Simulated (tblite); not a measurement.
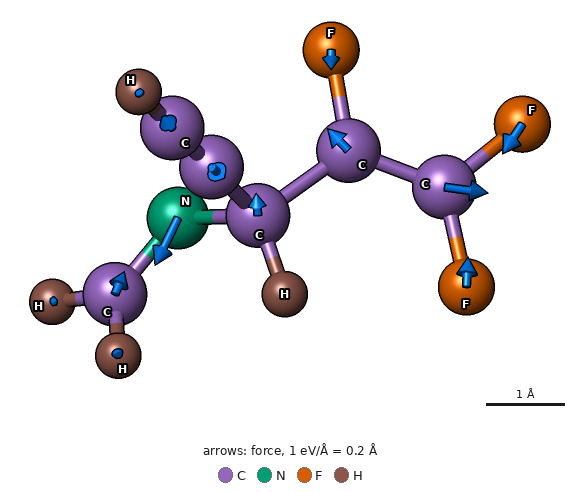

Starting geometry of C$_{6}$H$_{4}$F$_{3}$N (charge +1, multiplicity 2) with the computed forces as blue arrows. The picture is a ball-and-stick view, seen from a free direction.

Computed with GFN2-xTB geometry optimisation, gas phase in tblite. 

### Is this structure relaxed? If not, where do the atoms go?

It isn't relaxed: the largest force vector, on the N atom, is 3.62 eV/Å. The final displacements have little in common with the starting forces (cosine between the two patterns 0.28). After 183 geometry steps the energy has fallen by 0.754 eV. The largest move after the best rigid fit is that of an H atom, 2.59 Å. By element the largest moves are H 2.59 Å, F 1.16 Å, N 1.12 Å, C 0.51 Å. Some distances before and after: C–F 1.360 → 1.296 Å, C–N 1.274 → 1.229 Å, C–N 1.454 → 1.413 Å, C–C 1.485 → 1.460 Å. Bond angles that change, for instance: C–N–C 115.7° → 137.7°, F–C–F 119.0° → 113.1°, C–C–F 120.2° → 124.9°. Among other motions, groups turn about C–N by about 150°. The run took 1.1 s on 1 thread of Arm Neoverse V2 (shared host).
